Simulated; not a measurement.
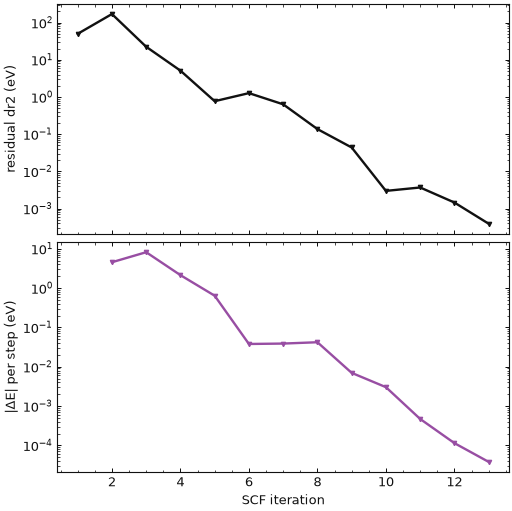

The plot shows the SCF iterations of a calculation: density residual dr2, step-to-step change of the Harris–Foulkes energy.

Si$_{5}$Ni (amorphous cell, 24 atoms in the cell), run with an electronic-structure code.

```
crystal:
  lattice:
    - [7.161451, -0.050558, -0.027295]
    - [-0.050558, 7.136565, -0.221388]
    - [-0.027295, -0.221388, 7.06437]
  atoms:
    - { symbol: Si, position: [0.7382585822, 0.4904506293, 0.6901246451] }
    - { symbol: Si, position: [0.2880420867, 0.3791880159, 0.9558968198] }
    - { symbol: Si, position: [0.7861890111, 0.9574156109, 0.4931444039] }
    - { symbol: Si, position: [0.4186659644, 0.6967617383, 0.2164241412] }
    - { symbol: Si, position: [0.6415809773, 0.5255298263, 0.0364584256] }
    - { symbol: Si, position: [0.9715326897, 0.2568810818, 0.4830092845] }
    - { symbol: Si, position: [0.8538654377, 0.8835919611, 0.1279465168] }
    - { symbol: Si, position: [0.5486580449, 0.1768887565, 0.5608616788] }
    - { symbol: Si, position: [0.7853646206, 0.7821608831, 0.7908131127] }
    - { symbol: Si, position: [0.8431016964, 0.2201434808, 0.1751682163] }
    - { symbol: Si, position: [0.9229241774, 0.2421099905, 0.8277187616] }
    - { symbol: Si, position: [0.1638733392, 0.1174426592, 0.1386143004] }
    - { symbol: Si, position: [0.1037828257, 0.774166103, 0.7663169943] }
    - { symbol: Si, position: [0.2768163939, 0.37358492, 0.5569195388] }
    - { symbol: Si, position: [0.4681742459, 0.8514581204, 0.8769019899] }
    - { symbol: Si, position: [0.5144366744, 0.0833440231, 0.2273082211] }
    - { symbol: Si, position: [0.1269139283, 0.9497777235, 0.4824356843] }
    - { symbol: Si, position: [0.4889180804, 0.6941901373, 0.5756397579] }
    - { symbol: Si, position: [0.882134817, 0.5794617465, 0.3548524024] }
    - { symbol: Si, position: [0.0434188775, 0.5026003608, 0.0695032198] }
    - { symbol: Ni, position: [0.1691583887, 0.6570990774, 0.4965562368] }
    - { symbol: Ni, position: [0.6331006459, 0.1969340557, 0.8834726085] }
    - { symbol: Ni, position: [0.1694315952, 0.7784091164, 0.0712940999] }
    - { symbol: Ni, position: [0.2150233326, 0.0753789647, 0.7845608326] }
basis:
  ecutwfc: 420
kpoints:
  mp_grid: { grid: [4, 4, 4] }
hamiltonian:
  xc: pbe
  hubbard: { sites: [{ species: Ni, l: d, u_eff: 4.0 }], double_counting: amf }
scf:
  occupations: { method: fermi_dirac, width: 0.1525 }
  initial_density: { chi_scale: 0.0 }
output:
  forces: true
  eigenvalues: true
  stress: true
```

Launched with:
```bash
dft run input.yaml --threads 2 --pin off --max-ram 5120MiB --backend cpu --events-out ev --progress --plain --runs-dir out
```

### Did the calculation converge?

It did not finish: the time limit cut it off after 13 iterations. The residual is still falling at the last step (down to 4 × 10⁻⁴).

### What is the residual at the start and at the end?

It starts near 50 and ends near 4 × 10⁻⁴ eV.

The run behind this (24 atoms in its input) was stopped at its time limit after 2.3 min of wall time on 2 threads of Intel Xeon at 2.5 GHz (Skylake/Cascade Lake), with a peak memory of 1.7 GiB. The host was shared, so the time is rough. The program was a development build.
